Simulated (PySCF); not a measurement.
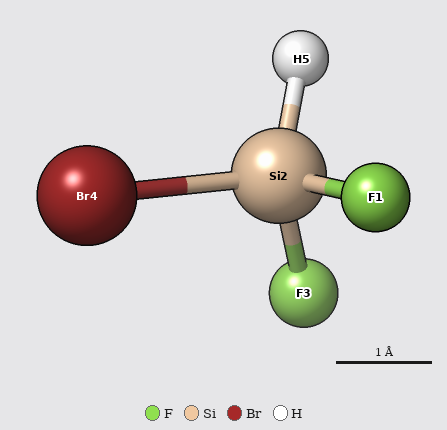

**Figure 1.** The structure as given in the input (ball-and-stick view, seen at a tilt; atoms are numbered from 1 in the order of the input). Bond lengths as drawn: Br–Si 2.21 Å, F–Si 1.56 to 1.59 Å and H–Si 1.42 Å.

**Geometry relaxation of SiHBrF2**

System: SiHBrF2, SMILES F[SiH](F)Br.
Method: PBE0-D3(BJ)/def2-SVP geometry optimisation, gas phase (PySCF 2.14.0).

Input
```
{"job": {"xc": "PBE0", "basis": "def2-SVP", "d3": "d3bj", "grid": 1, "shake": 0.01, "kind": "geom"}, "charge": 0, "multiplicity": 1}
F     -0.659970     1.228020    -0.691660
Si    -0.116320    -0.005210     0.086090
F     -0.690330    -1.239730    -0.738970
Br     2.080730     0.011950    -0.123260
H     -0.580540    -0.029000     1.429910
```

The first line tells a small driver script what to run in PySCF; the rest is the geometry in Å.

Run as:
```bash
OMP_NUM_THREADS=1 python <driver script> task.json out
```

The program's output
```
step   0  E = -3062.92810773  max force = 0.037115
step   1  E = -3062.93146142  max force = 0.009028
step   2  E = -3062.93227630  max force = 0.002743
step   3  E = -3062.93229168  max force = 0.000895
step   4  E = -3062.93229354  max force = 0.000090
optimisation converged
```

Trajectory as extended XYZ (Å, eV, eV/Å), 5 frames, from step=0 to step=4
```
5
Properties=species:S:1:pos:R:3:forces:R:3 step=0 energy=-83346.51909
F    -0.6600    1.2280   -0.6917   -0.7322   1.9085  -0.7890
Si   -0.1163   -0.0052    0.0861    1.4063  -1.1286  -0.4167
F    -0.6903   -1.2397   -0.7390   -0.1362  -0.7046  -0.0547
Br    2.0807    0.0120   -0.1233   -0.2646  -0.0503   0.1979
H    -0.5805   -0.0290    1.4299   -0.2733  -0.0250   1.0626
5
Properties=species:S:1:pos:R:3:forces:R:3 step=1 energy=-83346.61035
F    -0.7560    1.3151   -0.9949    0.2046  -0.4642   0.0236
Si   -0.2372   -0.0029   -0.2174   -0.0907   0.3228   0.3502
F    -0.7149   -1.3194   -0.9978    0.0126   0.1171  -0.1854
Br    1.9440    0.0105   -0.0325   -0.0192   0.0241  -0.1783
H    -0.8141   -0.0104    1.1354   -0.1073   0.0002  -0.0101
5
Properties=species:S:1:pos:R:3:forces:R:3 step=2 energy=-83346.63252
F    -0.7318    1.2885   -1.0047    0.0392  -0.1021   0.0592
Si   -0.2379   -0.0036   -0.1848    0.0108   0.1411   0.0015
F    -0.7053   -1.2956   -1.0107   -0.0351  -0.0389  -0.0224
Br    1.9457    0.0129   -0.0614    0.0011   0.0069  -0.0093
H    -0.8490   -0.0093    1.1546   -0.0159  -0.0070  -0.0290
5
Properties=species:S:1:pos:R:3:forces:R:3 step=3 energy=-83346.63294
F    -0.7281    1.2863   -1.0036    0.0158  -0.0228   0.0185
Si   -0.2360   -0.0031   -0.1830    0.0021   0.0460  -0.0144
F    -0.7083   -1.2944   -1.0094   -0.0078  -0.0200  -0.0038
Br    1.9478    0.0134   -0.0634   -0.0065   0.0008  -0.0004
H    -0.8538   -0.0094    1.1523   -0.0037  -0.0040   0.0001
5
Properties=species:S:1:pos:R:3:forces:R:3 step=4 energy=-83346.63299
F    -0.7256    1.2868   -1.0036    0.0029  -0.0005   0.0016
Si   -0.2358   -0.0026   -0.1832   -0.0034   0.0042  -0.0046
F    -0.7094   -1.2947   -1.0086    0.0000  -0.0024   0.0010
Br    1.9476    0.0129   -0.0632    0.0012  -0.0009   0.0010
H    -0.8552   -0.0095    1.1514   -0.0007  -0.0003   0.0010
```

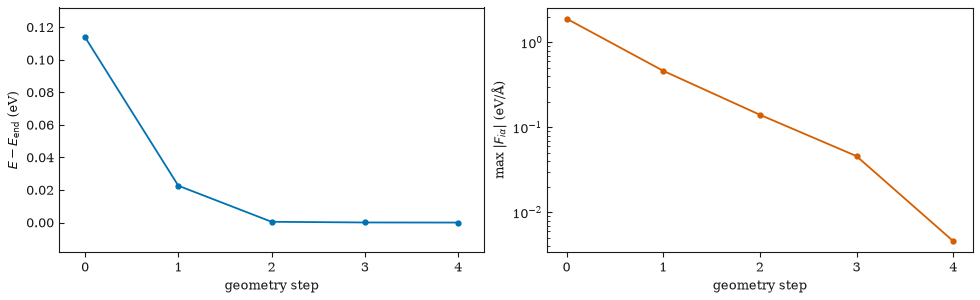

**Figure 2.** Progress of the relaxation, step by step (steps are counted from 0).

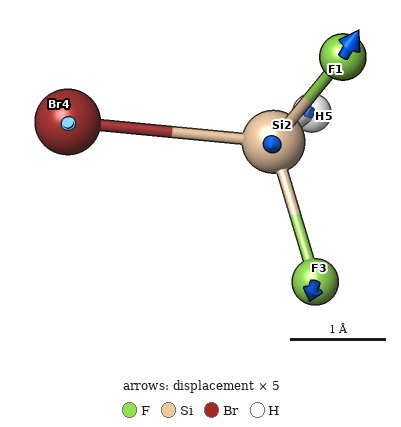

**Figure 3.** The starting structure with the displacements as blue arrows, magnified 5 times (ball-and-stick view, seen at a tilt). The two geometries are laid on each other by the best rigid fit. After 4 geometry steps the energy has fallen by 0.114 eV. Largest force component: 1.9 eV/Å at the start, 0.0046 eV/Å at the end. F1 moves most after the best rigid fit: 0.071 Å. Largest moves by element: F 0.071 Å, Si 0.042 Å, Br 0.028 Å, H 0.024 Å. Among the contacts that change: Si2–H5 1.422 → 1.471 Å, F1–Si2 1.556 → 1.605 Å, Si2–Br4 2.207 → 2.187 Å, Si2–F3 1.592 → 1.605 Å. Among the angles that change: F1–Si2–F3 103.3° → 107.1°, Br4–Si2–H5 114.5° → 111.8°. (Atoms are counted from 1 in the order of the input.)

Summary

| quantity | value |
| --- | --- |
| outcome | converged |
| total energy | −3062.932294 hartree |
| dipole moment | 1.34 D |
| point group | Cs |
| hardware | 1 CPU thread, shared host |
| wall time | 13 s |
| peak memory | 0.35 GiB |

Hardware: one thread of Arm Neoverse V1. The machine was shared with other jobs.
